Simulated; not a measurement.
## Electronic structure of C₂HF₃S in real space

```xyz
7

C     1.4285    1.2426   -0.1050
C     1.3766   -0.2336   -0.4649
F     0.9398    1.9341   -1.1211
F     1.8704   -0.9845    0.5181
F     2.1074   -0.4260   -1.5802
S     1.9530    1.8956    1.2527
H     0.3320   -0.5343   -0.6722
```

Geometry: PBE0-D3(BJ)/def2-SVP.

The calculation used isolated molecule in a Gaussian basis; Kohn-Sham density functional theory, functional PBE0.

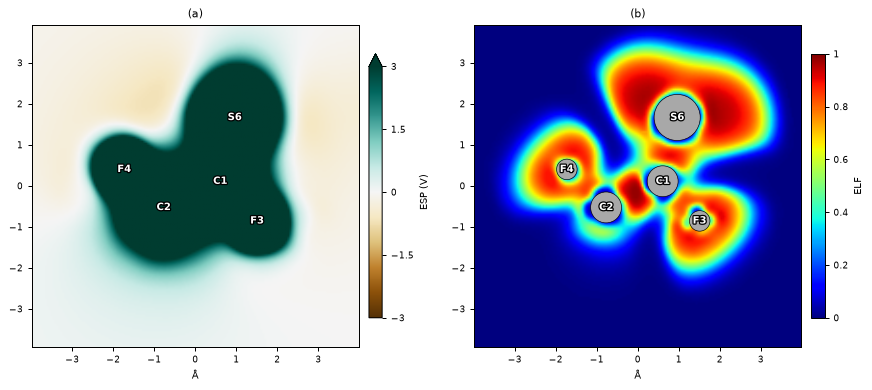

Figure 1. (a) molecular electrostatic potential; (b) ELF on the plane of atoms C2, C1 and F3. Grey discs cover the atomic cores in the ELF map.

### What does the map show?

The section cuts through C, F and S sites.
C–F (1.32 Å): the ELF peaks at about 0.85 between the atoms: a shared but strongly polarised pair.
C–C (1.52 Å): the ELF peaks at about 1 between the atoms (a covalent bond).
C–S (1.60 Å): the ELF peaks at about 0.90 between the atoms: localised, covalent bonding.
The ELF also peaks beside F3, F4 and S6, away from the bonds: lone-pair regions.
In this plane, outside the dense part of the molecule, the potential is most negative (−0.7 V) near F4.

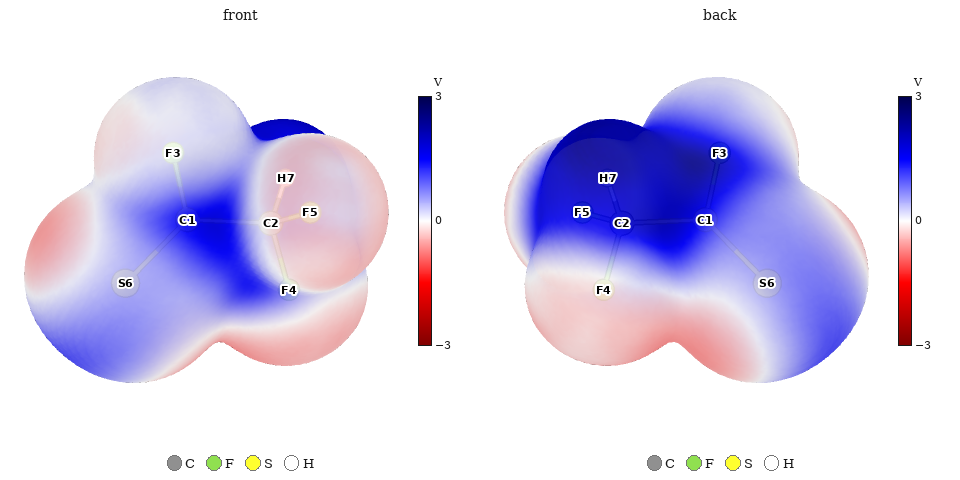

Figure 2. The molecular electrostatic potential painted on the density surface at 0.004 e/bohr³, seen from the front and from behind; red is negative and blue positive.

### Which sites attract a positive test charge, and which a negative one?

A positive charge is drawn to the negative regions and a negative charge to the positive ones. The most negative region (about −0.6 V) lies over F4 and S6, the most positive (about +2.3 V) over C1 and H7.

### What dipole moment does the calculation give?

Its dipole moment is 1.40 D.

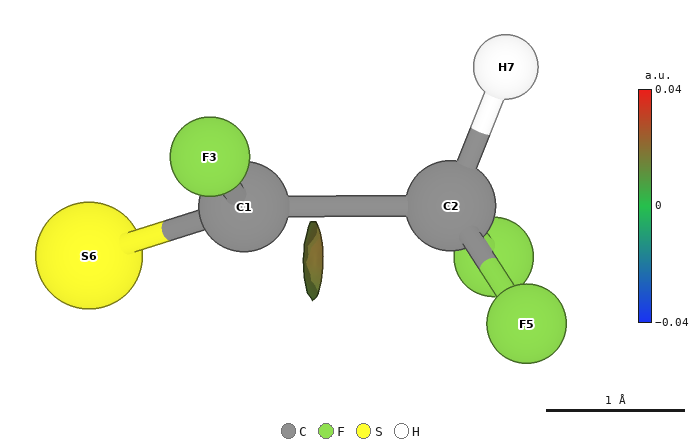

Figure 3. Non-covalent interaction (NCI) plot: the surface where the reduced density gradient is 0.5, for densities under 0.05 a.u., coloured by sign(λ₂)ρ; seen from one side.

### Which non-covalent interactions does the plot reveal?

In the angle between F4, C1 and C2: mostly steric crowding (olive to red).

Timing: the run behind this (7 atoms in its input) needed 15 s of wall time on one thread of Intel Xeon at 2.7 GHz. Command: `dft run input.yaml --threads 1 --pin off --max-ram 2610MiB --events-out events.jsonl --progress --plain --runs-dir runs`. The host was shared with other jobs. The program was a development build.
